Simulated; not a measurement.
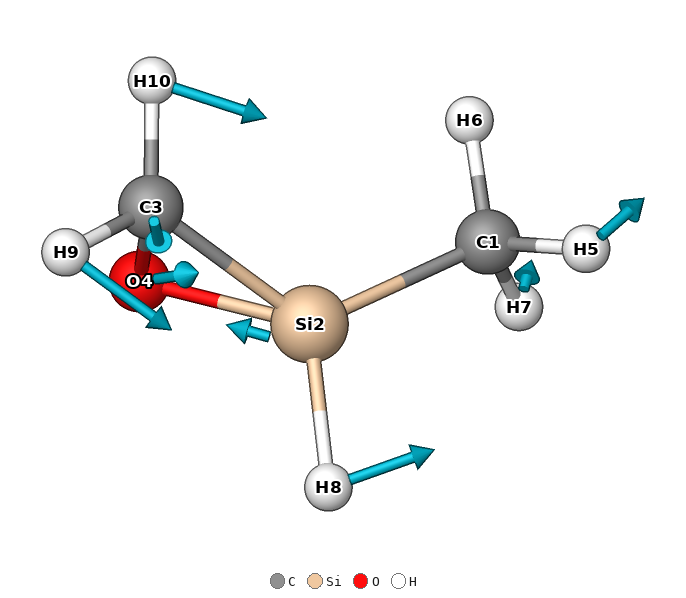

The arrows show one normal mode. Harmonic vibrations computed with RKS PBE0-D4/def2-TZVP at a stationary point of the same level.

### At what wavenumber does it lie?

1047 cm⁻¹; it is mode 12 of 24 counted from the lowest.

The PBE0-D4/def2-TZVP vibrational analysis behind this (10 atoms in its input) took 2.3 min of wall time on 2 threads of Arm Neoverse V2. The host was shared with other jobs. The program was a development build.
